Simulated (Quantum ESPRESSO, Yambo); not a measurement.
# Gap slopes of ZrS2 (1T monolayer) from G0W0 (biaxial strain), part 2 of 2

Aim: the gap of ZrS2 (1T monolayer) under biaxial strain, by PBE and G0W0.

Quantum ESPRESSO 7.5 and Yambo 5.3.0; PBE and many-body steps on it, plane waves. Known limits of the many-body steps: not at the basis limit; no spin-orbit coupling; bindings not settled in the k mesh.

So far. Step 7 (G0W0, strain -1 %): The gap on the mesh goes from 1.09 eV to 2.55 eV, a correction of +1.46 eV. Step 8 (Excitons, strain -1 %): The lowest state lies at 2.408 eV, 0.952 eV under the direct gap.

## (9) G0W0, strain +1 %

This step: G0W0 on PBE, plane waves, norm-conserving pseudopotentials.

The cell differs from the one that the last finished run ended in (a 3.652 → 3.726 Å, b 3.652 → 3.726 Å).

gw9.in

```
HF_and_locXC
gw0
dyson
ppa
em1d
rim_cut
rim_w
RandQpts= 3000000
RandGvec= 100 RL
CUTGeo= "slab z"
RandGvecW= 9 RL
EXXRLvcs= 58 Ry
VXCRLvcs= 232 Ry
Chimod= "HARTREE"
% BndsRnXp
 1 | 100 |
%
NGsBlkXp= 525 RL
% LongDrXp
 1 | 1 | 0 |
%
% GbndRnge
 1 | 100 |
%
DysSolver= "n"
ExtendOut
PPAPntXp= 27.21138 eV
% QPkrange
 1 | 1 | 11 | 14 |
 4 | 4 | 11 | 14 |
%
```

Run with:

```
OMP_NUM_THREADS=2 mpirun -n 4 yambo -F gw9.in -J gw9 -C gw9 > gw9.log
```

What it wrote:

```text
 Yambo, version 5.3.0

 [02] CORE Variables Setup
 =========================

  [... cell, symmetries and grids as in the set-up ...]

  [02.05] Energies & Occupations
  ==============================

  [X] === General ===
  [X] Electronic Temperature                        :  0.000000  0.000000 [eV K]
  [X] Bosonic    Temperature                        :  0.000000  0.000000 [eV K]
  [X] Finite Temperature mode                       : no
  [X] El. density                                   :  0.12476E+24 [cm-3]
[...]
QP @ state[ 1 ] b range                          :  11  14
  QP @ state[ 2 ] K range                          :   4   4
  QP @ state[ 2 ] b range                          :  11  14
  GF energies kind                                 : Perdew, Burke & Ernzerhof(X)+Perdew, Burke & Ernzerhof(C)
  GF WF`s kind                                     : Perdew, Burke & Ernzerhof(X)+Perdew, Burke & Ernzerhof(C)
  Xs energies kind                                 : Perdew, Burke & Ernzerhof(X)+Perdew, Burke & Ernzerhof(C)
  Xs WF`s kind                                     : Perdew, Burke & Ernzerhof(X)+Perdew, Burke & Ernzerhof(C)

 [14] Game Over & Game summary
```

This step gave:

* G0W0 gap on the points computed: 2.848 eV
* starting gap on the mesh: 1.317 eV
* k of the valence top: 0, 0, 0
* k of the conduction bottom: 0, -0.5, 0
* least direct G0W0 gap on the computed points: 3.432 eV

The gap on the mesh goes from 1.32 eV to 2.85 eV, a correction of +1.53 eV.

Again on this cell's own states.

## (10) Excitons, strain +1 %

This step: Bethe-Salpeter equation on PBE with a scissors shift, plane waves, norm-conserving pseudopotentials.

bse10.in

```
optics
bss
bse
em1s
dipoles
rim_cut
rim_w
RandQpts= 3000000
RandGvec= 100 RL
CUTGeo= "slab z"
RandGvecW= 9 RL
Chimod= "HARTREE"
BSKmod= "SEX"
BSEmod= "resonant"
BSSmod= "d"
BSENGexx= 30 Ry
BSENGBlk= 4 Ry
% BSEQptR
 1 | 1 |
%
% BSEBands
 10 | 15 |
%
% BEnRange
 0 | 6 | eV
%
% BDmRange
 0.05 | 0.05 | eV
%
BEnSteps= 121
% BLongDir
 1 | 0 | 0 |
%
% BndsRnXs
 1 | 34 |
%
NGsBlkXs= 4 Ry
% LongDrXs
 1 | 1 | 0 |
%
% KfnQP_E
 1.733 | 1.0 | 1.0 |
%
WRbsWF
FFTGvecs= 30 Ry
```

Run with:

```
OMP_NUM_THREADS=2 mpirun -n 4 yambo -F bse10.in -J bse10 -C bse10 > bse10.log
```

What it wrote:

```text
 Yambo, version 5.3.0

 [02] CORE Variables Setup
 =========================

  [... cell, symmetries and grids as in the set-up ...]

  [02.05] Energies & Occupations
  ==============================

  [X] === General ===
  [X] Electronic Temperature                        :  0.000000  0.000000 [eV K]
  [X] Bosonic    Temperature                        :  0.000000  0.000000 [eV K]
  [X] Finite Temperature mode                       : no
  [X] El. density                                   :  0.12476E+24 [cm-3]
[...]
< -Wc [G = 5,G`=0] > 0.571019E-4  0.00000 * < -Wc [G = 6,G`=0] > 0.106342E-3  0.00000
     < -Wc [G = 7,G`=0] > 0.106306E-3  0.00000 * < -Wc [G = 8,G`=0] >-0.339410E-4  0.00000
     < -Wc [G = 9,G`=0] >-0.339344E-4  0.00000

    [09.01.05.04] Screened interaction header I/O
    =============================================

    [09.01.05.05] Main kernel loop
    ==============================

    [09.01.05.06] Wave-Function Phases
    ==================================

    [BSE] WF phases found       :  73.80952 [o/o]

   [09.01.06] BSE solver(s) @q1
   ============================

   [09.01.07] Diago Solver @q1
   ===========================

 [12] Game Over & Game summary
```

This step gave:

```
transitions in the window                                      : 324
direct gap of the transition levels                            : 3.432 eV
lowest state                                                   : 2.449 eV
first strong exciton (over a fiftieth of the strongest listed) : 2.473 eV
binding of the lowest state below the direct gap               : 0.9835 eV
```

The lowest state lies at 2.449 eV, 0.984 eV under the direct gap.

## (11) G0W0, strain -2 %

This step: G0W0 on PBE, plane waves, norm-conserving pseudopotentials.

The cell differs from the one that the last finished run ended in (a 3.726 → 3.615 Å, b 3.726 → 3.615 Å).

gw3.in is the same as gw9.in of step 9.

Run with:

```
OMP_NUM_THREADS=2 mpirun -n 4 yambo -F gw3.in -J gw3 -C gw3 > gw3.log
```

What it wrote:

```text
 Yambo, version 5.3.0

 [02] CORE Variables Setup
 =========================

  [... cell, symmetries and grids as in the set-up ...]

  [02.05] Energies & Occupations
  ==============================

  [X] === General ===
  [X] Electronic Temperature                        :  0.000000  0.000000 [eV K]
  [X] Bosonic    Temperature                        :  0.000000  0.000000 [eV K]
  [X] Finite Temperature mode                       : no
  [X] El. density                                   :  0.13252E+24 [cm-3]
[...]
QP @ state[ 1 ] b range                          :  11  14
  QP @ state[ 2 ] K range                          :   4   4
  QP @ state[ 2 ] b range                          :  11  14
  GF energies kind                                 : Perdew, Burke & Ernzerhof(X)+Perdew, Burke & Ernzerhof(C)
  GF WF`s kind                                     : Perdew, Burke & Ernzerhof(X)+Perdew, Burke & Ernzerhof(C)
  Xs energies kind                                 : Perdew, Burke & Ernzerhof(X)+Perdew, Burke & Ernzerhof(C)
  Xs WF`s kind                                     : Perdew, Burke & Ernzerhof(X)+Perdew, Burke & Ernzerhof(C)

 [14] Game Over & Game summary
```

Numbers from this step:

```
G0W0 gap on the points computed              : 2.389 eV
starting gap on the mesh                     : 0.9656 eV
k of the valence top                         : 0, 0, 0
k of the conduction bottom                   : 0, -0.5, 0
least direct G0W0 gap on the computed points : 3.317 eV
```

The gap on the mesh goes from 0.97 eV to 2.39 eV, a correction of +1.42 eV.

Again on this cell's own states.

## (12) Excitons, strain -2 %

This step: Bethe-Salpeter equation on PBE with a scissors shift, plane waves, norm-conserving pseudopotentials.

bse4.in, as its differences from bse10.in of step 10:

```diff
@@ -34,3 +34,3 @@
 % BndsRnXs
- 1 | 34 |
+ 1 | 33 |
 %
@@ -41,3 +41,3 @@
 % KfnQP_E
- 1.733 | 1.0 | 1.0 |
+ 1.655 | 1.0 | 1.0 |
 %
```

Run with:

```
OMP_NUM_THREADS=2 mpirun -n 4 yambo -F bse4.in -J bse4 -C bse4 > bse4.log
```

What it wrote:

```text
 Yambo, version 5.3.0

 [02] CORE Variables Setup
 =========================

  [... cell, symmetries and grids as in the set-up ...]

  [02.05] Energies & Occupations
  ==============================

  [X] === General ===
  [X] Electronic Temperature                        :  0.000000  0.000000 [eV K]
  [X] Bosonic    Temperature                        :  0.000000  0.000000 [eV K]
  [X] Finite Temperature mode                       : no
  [X] El. density                                   :  0.13252E+24 [cm-3]
[...]
< -Wc [G = 5,G`=0] > 0.546531E-4  0.00000 * < -Wc [G = 6,G`=0] > 0.122088E-3  0.00000
     < -Wc [G = 7,G`=0] > 0.122129E-3  0.00000 * < -Wc [G = 8,G`=0] >-0.378108E-4  0.00000
     < -Wc [G = 9,G`=0] >-0.378185E-4  0.00000

    [09.01.05.04] Screened interaction header I/O
    =============================================

    [09.01.05.05] Main kernel loop
    ==============================

    [09.01.05.06] Wave-Function Phases
    ==================================

    [BSE] WF phases found       :  73.80952 [o/o]

   [09.01.06] BSE solver(s) @q1
   ============================

   [09.01.07] Diago Solver @q1
   ===========================

 [12] Game Over & Game summary
```

This step gave:

```
transitions in the window                                      : 324
direct gap of the transition levels                            : 3.317 eV
lowest state                                                   : 2.385 eV
first strong exciton (over a fiftieth of the strongest listed) : 2.413 eV
binding of the lowest state below the direct gap               : 0.9316 eV
```

The lowest state lies at 2.385 eV, 0.932 eV under the direct gap.

## (13) G0W0, strain +2 %

This step: G0W0 on PBE, plane waves, norm-conserving pseudopotentials.

The cell differs from the one that the last finished run ended in (a 3.615 → 3.763 Å, b 3.615 → 3.763 Å).

gw5.in is the same as gw3.in of step 11.

Run with:

```
OMP_NUM_THREADS=2 mpirun -n 4 yambo -F gw5.in -J gw5 -C gw5 > gw5.log
```

What it wrote:

```text
 Yambo, version 5.3.0

 [02] CORE Variables Setup
 =========================

  [... cell, symmetries and grids as in the set-up ...]

  [02.05] Energies & Occupations
  ==============================

  [X] === General ===
  [X] Electronic Temperature                        :  0.000000  0.000000 [eV K]
  [X] Bosonic    Temperature                        :  0.000000  0.000000 [eV K]
  [X] Finite Temperature mode                       : no
  [X] El. density                                   :  0.12233E+24 [cm-3]
[...]
QP @ state[ 1 ] b range                          :  11  14
  QP @ state[ 2 ] K range                          :   4   4
  QP @ state[ 2 ] b range                          :  11  14
  GF energies kind                                 : Perdew, Burke & Ernzerhof(X)+Perdew, Burke & Ernzerhof(C)
  GF WF`s kind                                     : Perdew, Burke & Ernzerhof(X)+Perdew, Burke & Ernzerhof(C)
  Xs energies kind                                 : Perdew, Burke & Ernzerhof(X)+Perdew, Burke & Ernzerhof(C)
  Xs WF`s kind                                     : Perdew, Burke & Ernzerhof(X)+Perdew, Burke & Ernzerhof(C)

 [14] Game Over & Game summary
```

This step gave:

| Property | Result |
| --- | --- |
| G0W0 gap on the points computed | 2.976 eV |
| starting gap on the mesh | 1.417 eV |
| k of the valence top | 0, 0, 0 |
| k of the conduction bottom | 0, -0.5, 0 |
| least direct G0W0 gap on the computed points | 3.458 eV |

The gap on the mesh goes from 1.42 eV to 2.98 eV, a correction of +1.56 eV.

Again on this cell's own states.

## (14) Excitons, strain +2 %

This step: Bethe-Salpeter equation on PBE with a scissors shift, plane waves, norm-conserving pseudopotentials.

bse6.in, as its differences from bse4.in of step 12:

```diff
@@ -34,3 +34,3 @@
 % BndsRnXs
- 1 | 33 |
+ 1 | 35 |
 %
@@ -41,3 +41,3 @@
 % KfnQP_E
- 1.655 | 1.0 | 1.0 |
+ 1.751 | 1.0 | 1.0 |
 %
```

Run with:

```
OMP_NUM_THREADS=2 mpirun -n 4 yambo -F bse6.in -J bse6 -C bse6 > bse6.log
```

What it wrote:

```text
 Yambo, version 5.3.0

 [02] CORE Variables Setup
 =========================

  [... cell, symmetries and grids as in the set-up ...]

  [02.05] Energies & Occupations
  ==============================

  [X] === General ===
  [X] Electronic Temperature                        :  0.000000  0.000000 [eV K]
  [X] Bosonic    Temperature                        :  0.000000  0.000000 [eV K]
  [X] Finite Temperature mode                       : no
  [X] El. density                                   :  0.12233E+24 [cm-3]
[...]
< -Wc [G = 5,G`=0] > 0.574969E-4  0.00000 * < -Wc [G = 6,G`=0] > 0.101684E-3  0.00000
     < -Wc [G = 7,G`=0] > 0.101719E-3  0.00000 * < -Wc [G = 8,G`=0] >-0.326880E-4  0.00000
     < -Wc [G = 9,G`=0] >-0.326943E-4  0.00000

    [09.01.05.04] Screened interaction header I/O
    =============================================

    [09.01.05.05] Main kernel loop
    ==============================

    [09.01.05.06] Wave-Function Phases
    ==================================

    [BSE] WF phases found       :  73.80952 [o/o]

   [09.01.06] BSE solver(s) @q1
   ============================

   [09.01.07] Diago Solver @q1
   ===========================

 [12] Game Over & Game summary
```

Numbers from this step:

```
transitions in the window                                      : 324
direct gap of the transition levels                            : 3.458 eV
lowest state                                                   : 2.464 eV
first strong exciton (over a fiftieth of the strongest listed) : 2.487 eV
binding of the lowest state below the direct gap               : 0.9942 eV
```

The lowest state lies at 2.464 eV, 0.994 eV under the direct gap.

## (15) G0W0, strain +4 %

This step: G0W0 on PBE, plane waves, norm-conserving pseudopotentials.

The cell differs from the one that the last finished run ended in (a 3.763 → 3.837 Å, b 3.763 → 3.837 Å).

gw11.in is the same as gw5.in of step 13.

Run with:

```
OMP_NUM_THREADS=2 mpirun -n 4 yambo -F gw11.in -J gw11 -C gw11 > gw11.log
```

What it wrote:

```text
 Yambo, version 5.3.0

 [02] CORE Variables Setup
 =========================

  [... cell, symmetries and grids as in the set-up ...]

  [02.05] Energies & Occupations
  ==============================

  [X] === General ===
  [X] Electronic Temperature                        :  0.000000  0.000000 [eV K]
  [X] Bosonic    Temperature                        :  0.000000  0.000000 [eV K]
  [X] Finite Temperature mode                       : no
  [X] El. density                                   :  0.11767E+24 [cm-3]
[...]
QP @ state[ 1 ] b range                          :  11  14
  QP @ state[ 2 ] K range                          :   4   4
  QP @ state[ 2 ] b range                          :  11  14
  GF energies kind                                 : Perdew, Burke & Ernzerhof(X)+Perdew, Burke & Ernzerhof(C)
  GF WF`s kind                                     : Perdew, Burke & Ernzerhof(X)+Perdew, Burke & Ernzerhof(C)
  Xs energies kind                                 : Perdew, Burke & Ernzerhof(X)+Perdew, Burke & Ernzerhof(C)
  Xs WF`s kind                                     : Perdew, Burke & Ernzerhof(X)+Perdew, Burke & Ernzerhof(C)

 [14] Game Over & Game summary
```

Numbers from this step:

- G0W0 gap on the points computed: 3.199 eV
- starting gap on the mesh: 1.597 eV
- k of the valence top: 0, 0, 0
- k of the conduction bottom: 0, -0.5, 0
- least direct G0W0 gap on the computed points: 3.490 eV

The gap on the mesh goes from 1.60 eV to 3.20 eV, a correction of +1.60 eV.

Again on this cell's own states.

## (16) Excitons, strain +4 %

This step: Bethe-Salpeter equation on PBE with a scissors shift, plane waves, norm-conserving pseudopotentials.

bse12.in, as its differences from bse6.in of step 14:

```diff
@@ -34,3 +34,3 @@
 % BndsRnXs
- 1 | 35 |
+ 1 | 36 |
 %
@@ -41,3 +41,3 @@
 % KfnQP_E
- 1.751 | 1.0 | 1.0 |
+ 1.774 | 1.0 | 1.0 |
 %
```

Run with:

```
OMP_NUM_THREADS=2 mpirun -n 4 yambo -F bse12.in -J bse12 -C bse12 > bse12.log
```

What it wrote:

```text
 Yambo, version 5.3.0

 [02] CORE Variables Setup
 =========================

  [... cell, symmetries and grids as in the set-up ...]

  [02.05] Energies & Occupations
  ==============================

  [X] === General ===
  [X] Electronic Temperature                        :  0.000000  0.000000 [eV K]
  [X] Bosonic    Temperature                        :  0.000000  0.000000 [eV K]
  [X] Finite Temperature mode                       : no
  [X] El. density                                   :  0.11767E+24 [cm-3]
[...]
< -Wc [G = 5,G`=0] > 0.588690E-4  0.00000 * < -Wc [G = 6,G`=0] > 0.925605E-4  0.00000
     < -Wc [G = 7,G`=0] > 0.925918E-4  0.00000 * < -Wc [G = 8,G`=0] >-0.304649E-4  0.00000
     < -Wc [G = 9,G`=0] >-0.304705E-4  0.00000

    [09.01.05.04] Screened interaction header I/O
    =============================================

    [09.01.05.05] Main kernel loop
    ==============================

    [09.01.05.06] Wave-Function Phases
    ==================================

    [BSE] WF phases found       :  73.80952 [o/o]

   [09.01.06] BSE solver(s) @q1
   ============================

   [09.01.07] Diago Solver @q1
   ===========================

 [12] Game Over & Game summary
```

Hardware: 4 MPI ranks.

This step gave:

| Item | Value |
| --- | --- |
| transitions in the window | 324 |
| direct gap of the transition levels | 3.490 eV |
| lowest state | 2.481 eV |
| first strong exciton (over a fiftieth of the strongest listed) | 2.503 eV |
| binding of the lowest state below the direct gap | 1.009 eV |

The lowest state lies at 2.481 eV, 1.009 eV under the direct gap.

## (17) The series

One mesh (6×6×1), Godby-Needs plasmon pole, 100 bands in every cell; biaxial strain per length. Bindings count from the shifted direct gap of the exciton run. Plane waves in the screening: 539, 537, 525, 525, 525 and 525.

```
strain (%)  PBE gap (eV)  G0W0 gap (eV)  least direct G0W0 gap (eV)                   G0W0 edges  lowest exciton (eV)  binding (eV)
        -2         0.966          2.389                       3.317  Γ to (0.000, -0.500, 0.000)                2.385         0.932
        -1         1.089          2.554                       3.359  Γ to (0.000, -0.500, 0.000)                2.408         0.952
        +0         1.208          2.707                       3.399  Γ to (0.000, -0.500, 0.000)                2.431         0.969
        +1         1.317          2.848                       3.432  Γ to (0.000, -0.500, 0.000)                2.449         0.984
        +2         1.417          2.976                       3.458  Γ to (0.000, -0.500, 0.000)                2.464         0.994
        +4         1.597          3.199                       3.490  Γ to (0.000, -0.500, 0.000)                2.481         1.009
```

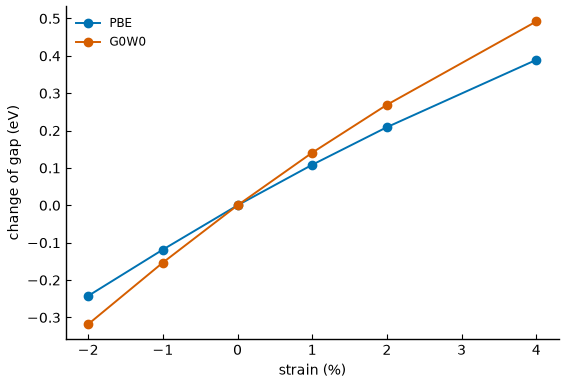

The change of gap against strain.

## (18) What came out

| Quantity | Value |
| --- | --- |
| slope under compression | +121 (PBE) and +159 (G0W0) meV per % |
| slope under tension | +97 (PBE) and +122 (G0W0) meV per % |
| GW settings, unstrained cell | 6×6×1 mesh, 100 bands |
| known limits | not at the basis limit; no spin-orbit coupling |

What this shows: On the side of compression the slopes of gap against strain are +121 (PBE) and +159 (G0W0) meV per %. On the side of tension the slopes of gap against strain are +97 (PBE) and +122 (G0W0) meV per %. The lowest exciton goes from 2.39 eV to 2.48 eV and its binding from 0.93 eV to 1.01 eV, on one mesh that does not settle the binding. Gaps are read on the mesh, so a valley between its points is missed. Bands and cutoff are finite, so the gap is not at the basis limit. The miss can reach some tenths of an eV and take either sign; the mesh is an error of its own. In the G0W0 run levels were corrected at 2 k points alone, so a gap called «on the mesh» is the least over those, and an edge elsewhere would be missed. The many-body steps are scalar-relativistic: spin-orbit coupling is not in them.

[Paths, hosts, dates, memory and timing lines, banners, echoed tables and standing remarks are left out of the program output.]

[Logs are printed without paths, hosts, clocks, repeated set-up lines and the standing remarks that a program may print on its own settings, such as how far it seeks lower states.]

[Runs of the session that timed out or met a known fault of the program may be left out.]

[Hosts, paths, dates, database ids (printed as entryN), source tags and the programs' standing remarks are cut or masked in the printed files.]
